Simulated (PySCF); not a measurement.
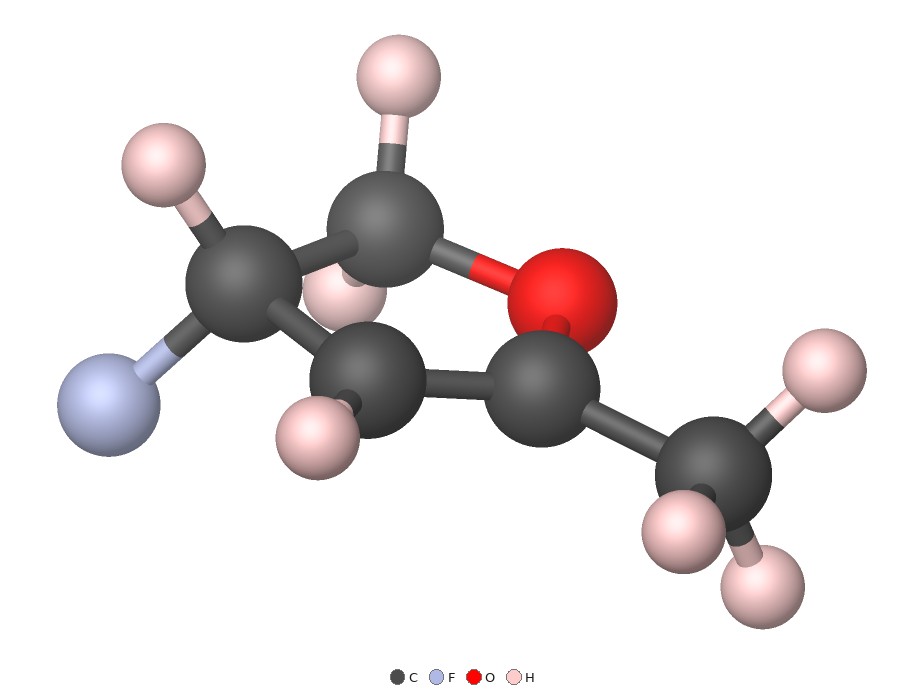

The computed structure is the end point of a GFN2-xTB optimisation. No frequency run is at hand to confirm it as a minimum.

Draw it as a skeletal formula.

SMILES: CC1=C[C@H](F)CO1

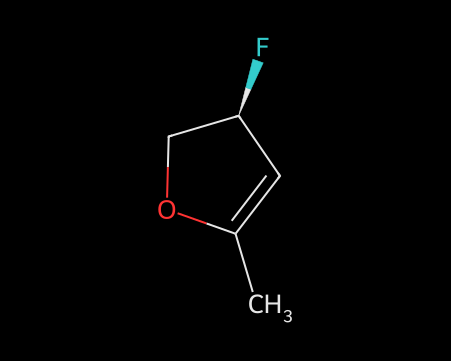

Cost: the PBE0/pcSseg-1 NMR shielding run behind this (14 atoms in its input) took 14 s of wall time on one thread (processor not recorded).
